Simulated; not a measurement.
# C4H10AlF: molecular dynamics

Aim: follow the molecule's vibrations and see whether its bonds hold. The start is relaxed first. Runs: 250 steps of 0.5 fs at constant energy (fourth-order Milne integrator), with velocities drawn for 200 K; 250 steps of 0.5 fs at constant energy, with velocities drawn for 1000 K. SMILES of the start: [CH3][AlH][CH](C)CF.

Method: RKS PBE0/STO-3G.

## Step 1: The structure to begin with

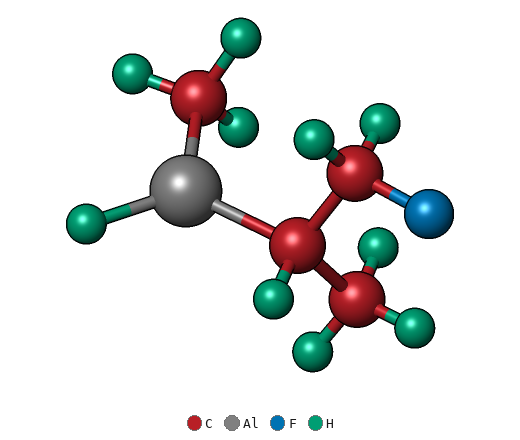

Start, viewed from a free direction; carbon red, aluminium grey, fluorine blue, hydrogen teal.

As a file:

```xyz
16

C    -0.2634   -1.9304   -1.5580
Al   -0.6126   -1.3239    0.3139
C    -0.0815    0.5224    0.8827
C     1.5373    0.6979    0.7266
C    -0.8133    1.5753    0.0852
F    -0.5079    2.8626    0.5725
H    -0.6529   -2.9206   -1.7047
H    -0.8233   -1.1850   -2.2554
H     0.7765   -1.8247   -1.7576
H    -1.2848   -2.3201    1.3810
H    -0.3171    0.6173    1.9943
H     2.0199   -0.0750    1.3404
H     1.7335    1.7122    1.0816
H     1.7290    0.5996   -0.3203
H    -0.5596    1.5097   -0.9729
H    -1.9027    1.4600    0.2350
```

## Step 2: Relaxing the start

input.yaml

```yaml
crystal:
  periodic: [false, false, false]
  atoms:
    - { symbol: C, position_ang: [-0.2634, -1.9304, -1.558] }
    - { symbol: Al, position_ang: [-0.6126, -1.3239, 0.3139] }
    - { symbol: C, position_ang: [-0.0815, 0.5224, 0.8827] }
    - { symbol: C, position_ang: [1.5373, 0.6979, 0.7266] }
    - { symbol: C, position_ang: [-0.8133, 1.5753, 0.0852] }
    - { symbol: F, position_ang: [-0.5079, 2.8626, 0.5725] }
    - { symbol: H, position_ang: [-0.6529, -2.9206, -1.7047] }
    - { symbol: H, position_ang: [-0.8233, -1.185, -2.2554] }
    - { symbol: H, position_ang: [0.7765, -1.8247, -1.7576] }
    - { symbol: H, position_ang: [-1.2848, -2.3201, 1.381] }
    - { symbol: H, position_ang: [-0.3171, 0.6173, 1.9943] }
    - { symbol: H, position_ang: [2.0199, -0.075, 1.3404] }
    - { symbol: H, position_ang: [1.7335, 1.7122, 1.0816] }
    - { symbol: H, position_ang: [1.729, 0.5996, -0.3203] }
    - { symbol: H, position_ang: [-0.5596, 1.5097, -0.9729] }
    - { symbol: H, position_ang: [-1.9027, 1.46, 0.235] }
basis:
  gaussian: { orbitals: STO-3G }
hamiltonian:
  xc: pbe0
relax:
  f_tol: 0.02
  max_steps: 40
scf:
  lower_state_search: "off"
```

Started as:

```console
$ dft run input.yaml --threads 1 --pin off --max-ram 2048MiB --backend cpu --events-out ev --progress --plain --runs-dir out
```

Standard output, shortened:

```text
Warning: RAYON_NUM_THREADS=1 ignored (pool sized by the plan → 1); use --threads N
[...]
Functional definition: PBE0
[...]
644 factors; integrals over basis functions are off by at most 2.0e-5 eV
[...]
mean field -13444.62971408 eV, -494.0810288951 hartree, gradient 5.6e-6 eV, S^2 0.000000; 0 other end points of the search recorded, 0 dependent functions left out
[...]
reference -13444.62973461 eV, -494.0810296497 hartree; 28, 28 occupied and 16, 16 virtual orbitals, 644 factors
relax step   1: F+E_penalty+E_count = -13444.62971408 eV  Δ(F+E_penalty+E_count) = +0.000e0 eV  max|allowed force component| = 3.794e0 eV/Å  Δτ_max = 0.0000 Å  (13 SCF iters, accepted)
[...]
relax step   4: F+E_penalty+E_count = -13445.38790496 eV  Δ(F+E_penalty+E_count) = -3.329e-3 eV  max|allowed force component| = 8.327e-2 eV/Å  Δτ_max = 0.0182 Å  (18 SCF iters, accepted)
[...]
relax step   5: F+E_penalty+E_count = -13445.38831169 eV  Δ(F+E_penalty+E_count) = -4.067e-4 eV  max|allowed force component| = 1.782e-2 eV/Å  Δτ_max = 0.0141 Å  (12 SCF iters, accepted)
Total energy: -13445.38833201 eV, -494.1089075897 hartree
Atom 0 at    -0.299774    -1.838482    -1.487364 Å, force     0.000685     0.000630    -0.001194 eV/Å
Atom 1 at    -0.600245    -1.317677     0.322619 Å, force    -0.007453    -0.004261     0.006067 eV/Å
Atom 2 at    -0.071999     0.448430     0.887942 Å, force     0.008676    -0.003748     0.012284 eV/Å
Atom 3 at     1.458138     0.666306     0.738131 Å, force    -0.003168    -0.003650     0.002842 eV/Å
Atom 4 at    -0.824787     1.565519     0.099909 Å, force     0.006199     0.017821    -0.009954 eV/Å
Atom 5 at    -0.475672     2.852330     0.544481 Å, force    -0.000988    -0.005847    -0.002802 eV/Å
Atom 6 at    -0.624214    -2.861696    -1.696853 Å, force    -0.002407    -0.000413    -0.000227 eV/Å
Atom 7 at    -0.826824    -1.184953    -2.190883 Å, force    -0.001958     0.001845     0.000818 eV/Å
Atom 8 at     0.761245    -1.778526    -1.752734 Å, force     0.000365     0.001432    -0.000613 eV/Å
Atom 9 at    -1.228516    -2.256323     1.309890 Å, force     0.006900     0.005549    -0.008307 eV/Å
Atom 10 at    -0.321888     0.593611     1.950411 Å, force     0.004849    -0.002815     0.004249 eV/Å
Atom 11 at     2.028418    -0.032453     1.365868 Å, force    -0.003041     0.001524     0.002672 eV/Å
Atom 12 at     1.742154     1.685679     1.035986 Å, force    -0.004966     0.002816     0.000125 eV/Å
Atom 13 at     1.782451     0.525318    -0.302275 Å, force     0.001781    -0.001619    -0.002516 eV/Å
Atom 14 at    -0.593081     1.478826    -0.988447 Å, force    -0.003149    -0.003374    -0.003073 eV/Å
Atom 15 at    -1.928305     1.431392     0.207620 Å, force    -0.002325    -0.005889    -0.000372 eV/Å
Dipole moment:    -0.054851    -0.277819    -0.032691 e Å
Checks for a lower state left out: stability, starts, cluster_reference, orbital_swaps, neighbouring_geometries, increment
```

Wall time 24 s (1 thread of Arm Neoverse N1, shared host); peak memory 0.12 GiB.

The steps of the relaxation:

```csv
step,energy from step 1 (eV),largest force component (eV/Å)
1,0.0000,3.7940
2,-0.7115,1.0189
3,-0.7549,0.2467
4,-0.7582,0.0833
5,-0.7586,0.0178
```

Step 1 is the start.

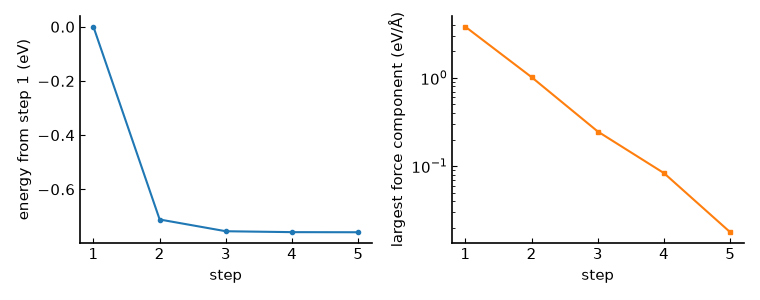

How energy and force went from step to step.

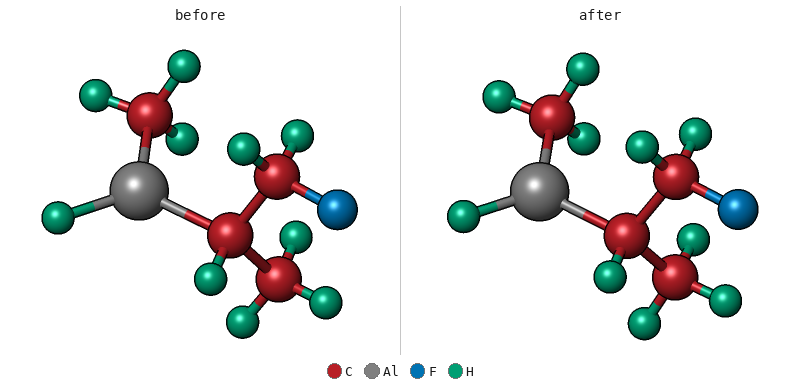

Before and after, at one scale.

After: Bond lengths (14 of 15 bonds, heavy atoms first): C1–Al2 1.907 Å, Al2–C3 1.928 Å, C3–C4 1.553 Å, C3–C5 1.561 Å, C5–F6 1.405 Å, C1–H7 1.094 Å, C1–H8 1.095 Å, C1–H9 1.095 Å, Al2–H10 1.500 Å, C3–H11 1.101 Å, C4–H12 1.099 Å, C4–H13 1.099 Å, C4–H14 1.099 Å, C5–H15 1.116 Å. Angles (14 of 27 angles, heavy atoms first): C1–Al2–C3 119.0°, Al2–C3–C4 111.7°, Al2–C3–C5 112.1°, C4–C3–C5 109.0°, C3–C5–F6 112.1°, C1–Al2–H10 121.3°, C3–Al2–H10 119.7°, Al2–C1–H7 113.0°, Al2–C1–H8 111.8°, Al2–C1–H9 111.6°, Al2–C3–H11 110.0°, C4–C3–H11 107.4°, C5–C3–H11 106.5°, C3–C4–H12 111.5°.

## Step 3: Run 1

250 steps of 0.5 fs at constant energy (fourth-order milne integrator), with velocities drawn for 200 K, from the relaxed start.

input.yaml

```yaml
crystal:
  periodic: [false, false, false]
  atoms:
    - { symbol: C, position_ang: [-0.299774, -1.838482, -1.487364] }
    - { symbol: Al, position_ang: [-0.600245, -1.317677, 0.322619] }
    - { symbol: C, position_ang: [-0.071999, 0.44843, 0.887942] }
    - { symbol: C, position_ang: [1.458138, 0.666306, 0.738131] }
    - { symbol: C, position_ang: [-0.824787, 1.565519, 0.099909] }
    - { symbol: F, position_ang: [-0.475672, 2.85233, 0.544481] }
    - { symbol: H, position_ang: [-0.624214, -2.861696, -1.696853] }
    - { symbol: H, position_ang: [-0.826824, -1.184953, -2.190883] }
    - { symbol: H, position_ang: [0.761245, -1.778526, -1.752734] }
    - { symbol: H, position_ang: [-1.228516, -2.256323, 1.30989] }
    - { symbol: H, position_ang: [-0.321888, 0.593611, 1.950411] }
    - { symbol: H, position_ang: [2.028418, -0.032453, 1.365868] }
    - { symbol: H, position_ang: [1.742154, 1.685679, 1.035986] }
    - { symbol: H, position_ang: [1.782451, 0.525318, -0.302275] }
    - { symbol: H, position_ang: [-0.593081, 1.478826, -0.988447] }
    - { symbol: H, position_ang: [-1.928305, 1.431392, 0.20762] }
basis:
  gaussian: { orbitals: STO-3G }
hamiltonian:
  xc: pbe0
md:
  timestep: 0.5
  n_steps: 250
  ensemble: nve_milne
  temperature: 200.0
  initial_velocities: maxwell_boltzmann
  seed: 63668
scf:
  lower_state_search: "off"
```

Started as:

```console
$ dft run input.yaml --threads 1 --pin off --max-ram 2048MiB --backend cpu --events-out ev --progress --plain --runs-dir out
```

Standard output, shortened:

```text
Warning: RAYON_NUM_THREADS=1 ignored (pool sized by the plan → 1); use --threads N
[...]
Functional definition: PBE0
[...]
645 factors; integrals over basis functions are off by at most 2.1e-5 eV
[...]
mean field -13445.38833553 eV, -494.1089077191 hartree, gradient 7.7e-6 eV, S^2 0.000000; 0 other end points of the search recorded, 0 dependent functions left out
[...]
reference -13445.38835587 eV, -494.1089084666 hartree; 28, 28 occupied and 16, 16 virtual orbitals, 645 factors
md step     0: t =     0.00 fs  T =   200.0 K  F+E_penalty+E_count = -13445.38833553 eV  E_kin = 0.361928 eV  conserved = -13445.02640753 eV  (13 SCF iters)
[...]
md step    18: t =     9.00 fs  T =    79.4 K  F+E_penalty+E_count = -13445.17006370 eV  E_kin = 0.143620 eV  conserved = -13445.02644350 eV  (12 SCF iters)
[...]
md step    36: t =    18.00 fs  T =   121.9 K  F+E_penalty+E_count = -13445.24708105 eV  E_kin = 0.220644 eV  conserved = -13445.02643755 eV  (12 SCF iters)
[...]
md step    54: t =    27.00 fs  T =    72.6 K  F+E_penalty+E_count = -13445.15771511 eV  E_kin = 0.131291 eV  conserved = -13445.02642411 eV  (12 SCF iters)
[...]
md step    71: t =    35.50 fs  T =    98.4 K  F+E_penalty+E_count = -13445.20442143 eV  E_kin = 0.178004 eV  conserved = -13445.02641732 eV  (12 SCF iters)
md step    72: t =    36.00 fs  T =   102.6 K  F+E_penalty+E_count = -13445.21216924 eV  E_kin = 0.185756 eV  conserved = -13445.02641333 eV  (12 SCF iters)
```

## Step 4: The output, continued: dynamics from the start

The log, continued, shortened:

```text
md step    73: t =    36.50 fs  T =   108.9 K  F+E_penalty+E_count = -13445.22343461 eV  E_kin = 0.197014 eV  conserved = -13445.02642076 eV  (12 SCF iters)
[...]
md step    98: t =    49.00 fs  T =    98.0 K  F+E_penalty+E_count = -13445.20374387 eV  E_kin = 0.177305 eV  conserved = -13445.02643878 eV  (12 SCF iters)
[...]
md step   123: t =    61.50 fs  T =    95.8 K  F+E_penalty+E_count = -13445.19974723 eV  E_kin = 0.173307 eV  conserved = -13445.02643981 eV  (12 SCF iters)
[...]
md step   148: t =    74.00 fs  T =    82.2 K  F+E_penalty+E_count = -13445.17512124 eV  E_kin = 0.148690 eV  conserved = -13445.02643107 eV  (12 SCF iters)
[...]
md step   171: t =    85.50 fs  T =   146.1 K  F+E_penalty+E_count = -13445.29075005 eV  E_kin = 0.264347 eV  conserved = -13445.02640346 eV  (18 SCF iters)
md step   172: t =    86.00 fs  T =   145.8 K  F+E_penalty+E_count = -13445.29022713 eV  E_kin = 0.263805 eV  conserved = -13445.02642221 eV  (18 SCF iters)
```

## Step 5: The log goes on: dynamics from the start

The log, continued, shortened:

```text
md step   173: t =    86.50 fs  T =   140.3 K  F+E_penalty+E_count = -13445.28026926 eV  E_kin = 0.253837 eV  conserved = -13445.02643238 eV  (18 SCF iters)
[...]
md step   192: t =    96.00 fs  T =   102.7 K  F+E_penalty+E_count = -13445.21233686 eV  E_kin = 0.185931 eV  conserved = -13445.02640629 eV  (12 SCF iters)
[...]
md step   211: t =   105.50 fs  T =   119.7 K  F+E_penalty+E_count = -13445.24306951 eV  E_kin = 0.216639 eV  conserved = -13445.02643052 eV  (12 SCF iters)
[...]
md step   230: t =   115.00 fs  T =   123.4 K  F+E_penalty+E_count = -13445.24980513 eV  E_kin = 0.223384 eV  conserved = -13445.02642126 eV  (12 SCF iters)
[...]
md step   249: t =   124.50 fs  T =   102.1 K  F+E_penalty+E_count = -13445.21116099 eV  E_kin = 0.184758 eV  conserved = -13445.02640288 eV  (12 SCF iters)
[...]
Atom 8 at     0.711015    -2.136934    -1.638032 Å, force     0.733450    -0.260811    -0.320704 eV/Å
Atom 9 at    -1.277454    -2.205944     1.324312 Å, force     0.059221    -0.053844    -0.219875 eV/Å
Atom 10 at    -0.278995     0.603042     2.028974 Å, force    -0.091066    -0.246127    -0.000194 eV/Å
Atom 11 at     2.052697    -0.027300     1.287971 Å, force     0.278602     0.063339     0.166554 eV/Å
Atom 12 at     1.790353     1.733536     1.151179 Å, force    -0.172347     0.018206     0.074774 eV/Å
Atom 13 at     1.695898     0.686109    -0.296732 Å, force     0.193287     0.185234     0.508449 eV/Å
Atom 14 at    -0.637104     1.320183    -0.916471 Å, force     0.056462     0.349197     0.164917 eV/Å
Atom 15 at    -1.930571     1.401404     0.298321 Å, force     0.375561    -0.023968     0.210123 eV/Å
Dipole moment:    -0.039206    -0.335835    -0.065073 e Å
Checks for a lower state left out: stability, starts, cluster_reference, orbital_swaps, neighbouring_geometries, increment
```

Wall time 18 min (1 thread of Arm Neoverse N1, shared host); peak memory 0.1 GiB.

## Step 6: What the atoms did

The trajectory, every 18 steps (energies from step 0):

```csv
time (fs),T (K),potential energy change (meV/atom),total energy change (meV/atom)
0.0,200,0.0,0.00
9.0,79,13.6,0.00
18.0,122,8.8,0.00
27.0,73,14.4,0.00
36.0,103,11.0,0.00
45.0,92,12.2,0.00
54.0,58,16.0,0.00
63.0,86,12.9,0.00
72.0,104,10.9,0.00
81.0,123,8.7,0.00
90.0,96,11.7,0.00
99.0,104,10.8,0.00
108.0,107,10.5,0.00
117.0,125,8.5,0.00
125.0,98,11.6,0.00
```

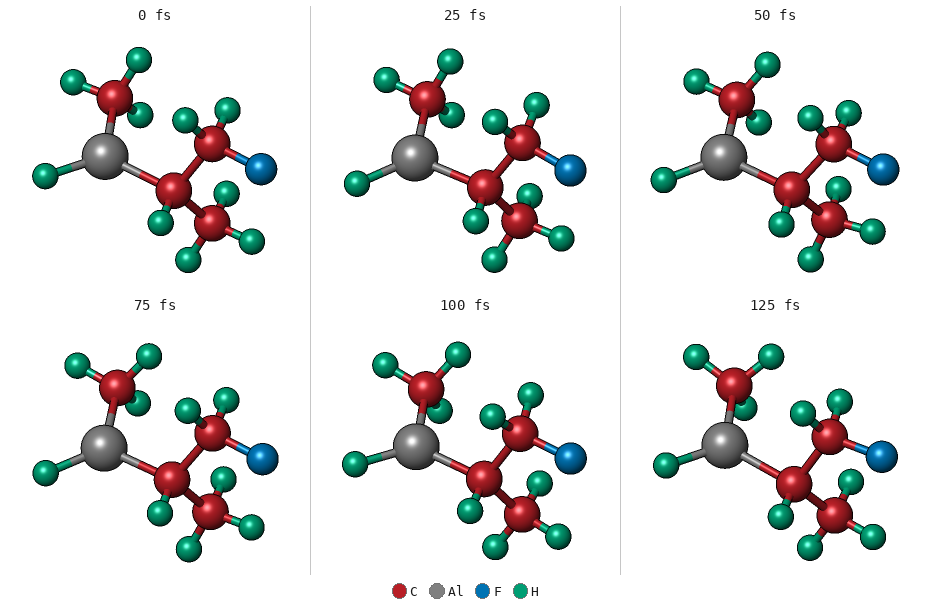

Six frames of the run, seen from a free direction. Sticks join atoms within a bonding distance in each frame.

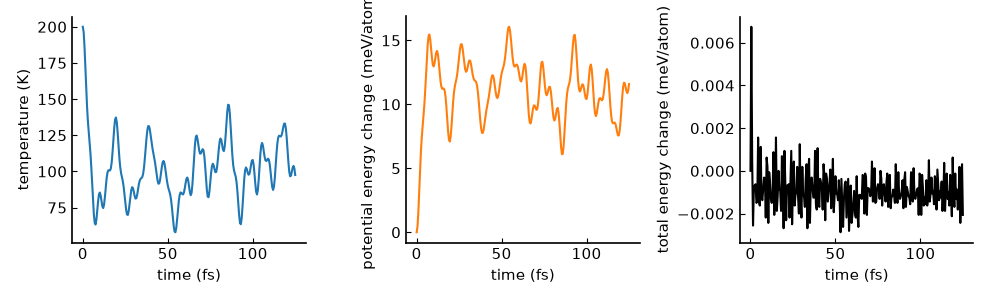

Time series of the run, each on its own scale.

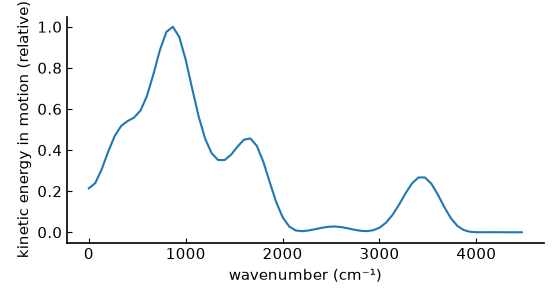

Power spectrum of the mass-weighted velocities; a run of 125 fs resolves no finer than about 530 cm⁻¹.

Maxima of the velocity power spectrum (cm⁻¹, relative height; resolution about 530 cm⁻¹): 870 (100), 1670 (46), 3470 (27).

## Step 7: Positions and forces

Positions (Å) and forces (eV/Å):

```xyz
16
time_fs=21.0 T=118 dE=0.1484
C    -0.266   -1.793   -1.470   -1.734   -0.760    0.018
Al   -0.579   -1.317    0.344   -0.033    0.321   -0.123
C    -0.106    0.483    0.833   -0.245   -1.088    0.227
C     1.421    0.612    0.711    0.644    0.262   -0.316
C    -0.865    1.590    0.086   -0.351   -0.491   -0.729
F    -0.448    2.817    0.558    0.076    1.342    0.319
H    -0.644   -2.806   -1.704    0.357    0.337    0.139
H    -0.803   -1.133   -2.162    0.249    0.133    0.091
H     0.773   -1.765   -1.719    1.076    0.061   -0.372
H    -1.121   -2.265    1.362   -0.045   -0.138    0.077
H    -0.343    0.665    1.892    0.019   -0.108    0.058
H     1.895   -0.042    1.451    0.212   -0.127    0.010
H     1.724    1.637    0.963    0.180    0.088   -0.150
H     1.842    0.357   -0.291   -0.461    0.197    0.585
H    -0.731    1.566   -1.027    0.127   -0.271    0.173
H    -1.957    1.434    0.267   -0.070    0.243   -0.005
16
time_fs=41.5 T=113 dE=0.1580
C    -0.255   -1.798   -1.492   -1.490   -0.134    0.316
Al   -0.579   -1.341    0.353   -0.181   -0.508   -0.339
C    -0.146    0.444    0.903    0.168    0.309   -0.864
C     1.414    0.604    0.688   -0.533    0.089   -0.269
C    -0.866    1.610    0.091    0.697   -0.418   -0.040
F    -0.437    2.873    0.546   -0.337   -0.176    0.086
H    -0.621   -2.778   -1.835    0.296    0.055    0.445
H    -0.733   -1.092   -2.182    0.308    0.240    0.120
H     0.807   -1.758   -1.646    0.879   -0.008   -0.463
H    -1.000   -2.357    1.392    0.044    0.182   -0.244
H    -0.420    0.556    1.963    0.322    0.330    0.043
H     2.020    0.006    1.385   -0.218   -0.027   -0.003
H     1.700    1.659    0.822    0.064   -0.075   -0.029
H     1.695    0.304   -0.351   -0.153    0.264    0.667
H    -0.612    1.548   -1.000    0.051   -0.260    0.246
H    -1.978    1.510    0.137    0.083    0.136    0.329
16
time_fs=62.5 T=90 dE=0.1991
C    -0.250   -1.786   -1.484   -0.388   -0.053    0.222
Al   -0.583   -1.366    0.342    0.288    0.880   -0.217
C    -0.133    0.448    0.919   -0.511   -0.300   -0.207
C     1.363    0.634    0.679    1.424   -0.451    0.947
C    -0.810    1.583    0.126   -1.194    0.856   -0.596
F    -0.440    2.908    0.526   -0.106   -1.231   -0.153
H    -0.715   -2.726   -1.742    0.125   -0.838    0.012
H    -0.718   -1.105   -2.188    0.317    0.685   -0.158
H     0.823   -1.860   -1.687   -0.131    0.071   -0.226
H    -1.010   -2.448    1.262   -0.156   -0.128    0.365
H    -0.368    0.597    1.985    0.169    0.057   -0.036
H     1.928   -0.031    1.367    0.048    0.372   -0.372
H     1.688    1.676    0.882   -0.115   -0.403   -0.185
H     1.647    0.361   -0.351   -0.021    0.216    0.105
H    -0.609    1.470   -0.975    0.200    0.037    0.393
H    -1.920    1.479    0.216    0.050    0.229    0.107
16
time_fs=83.5 T=117 dE=0.1501
C    -0.277   -1.809   -1.503    0.784    0.518    0.985
Al   -0.575   -1.330    0.339   -0.441   -0.152    0.110
C    -0.115    0.460    0.894    0.084   -0.103   -0.305
C     1.434    0.644    0.725   -0.044    0.225    0.951
C    -0.894    1.578    0.112    0.101   -0.150   -0.298
F    -0.432    2.840    0.520   -0.121    0.147   -0.243
H    -0.759   -2.691   -1.871   -0.203   -1.174    0.085
H    -0.649   -1.038   -2.161    0.208    0.778   -0.338
H     0.821   -1.907   -1.644   -0.710    0.032   -0.282
H    -1.147   -2.237    1.412    0.171    0.021   -0.393
H    -0.332    0.628    1.963   -0.025   -0.142   -0.115
H     1.982   -0.106    1.345   -0.309    0.461   -0.375
H     1.742    1.653    1.089   -0.073   -0.538   -0.350
H     1.767    0.525   -0.312   -0.037    0.068   -0.151
H    -0.770    1.442   -1.002    0.253    0.186    0.432
H    -2.007    1.525    0.269    0.363   -0.177    0.287
16
time_fs=104.0 T=103 dE=0.1748
C    -0.293   -1.805   -1.476    0.091   -0.358    0.181
Al   -0.587   -1.293    0.320   -0.053   -0.794   -0.545
C    -0.074    0.429    0.858    0.090    0.581    1.340
C     1.463    0.677    0.774   -0.172    0.378   -0.279
C    -0.878    1.550    0.136   -0.659   -0.678   -0.842
F    -0.449    2.812    0.500    0.383    0.929    0.110
H    -0.897   -2.672   -1.709    0.018   -0.718   -0.055
H    -0.617   -1.078   -2.202    0.252    0.746   -0.401
H     0.765   -2.060   -1.651   -0.360    0.112   -0.177
H    -1.176   -2.310    1.231   -0.128   -0.060    0.366
H    -0.338    0.547    1.921    0.062   -0.024    0.056
H     2.074   -0.082    1.308   -0.437    0.316   -0.137
H     1.685    1.677    1.198    0.140   -0.394   -0.140
H     1.777    0.685   -0.281    0.160   -0.005    0.090
H    -0.829    1.410   -0.981    0.285    0.213    0.273
H    -1.978    1.473    0.367    0.328   -0.245    0.162
16
time_fs=125.0 T=98 dE=0.1854
C    -0.325   -1.860   -1.538   -1.000    0.296    0.462
Al   -0.608   -1.330    0.297    0.138    0.769    0.464
C    -0.038    0.464    0.963   -0.300   -0.937    0.239
C     1.464    0.750    0.789    0.290   -0.697   -1.062
C    -0.816    1.523    0.175   -1.098    0.129   -1.199
F    -0.473    2.845    0.476    0.135    0.138    0.123
H    -0.941   -2.700   -1.905    0.258    0.226    0.397
H    -0.510   -1.028   -2.225    0.144    0.044   -0.009
H     0.711   -2.137   -1.638    0.734   -0.261   -0.321
H    -1.278   -2.206    1.324    0.059   -0.054   -0.220
H    -0.279    0.603    2.029   -0.091   -0.246    0.000
H     2.053   -0.027    1.288    0.279    0.063    0.167
H     1.790    1.734    1.151   -0.172    0.018    0.075
H     1.696    0.686   -0.297    0.193    0.185    0.508
H    -0.637    1.320   -0.916    0.057    0.349    0.165
H    -1.931    1.401    0.298    0.376   -0.024    0.210
```

Reading of run 1. The temperature starts at 200 K and averages 106 K in the second half, where it ranges from 63 to 146 K. About half is expected from a start at a minimum: kinetic energy passes into potential energy until both shares match. The total energy strays from its start by at most 0.01 meV/atom, under 0.1 % of the mean kinetic energy, which is good for a step of 0.5 fs. The bonding pattern survives the run.

(Continued in part 2 of 2.)
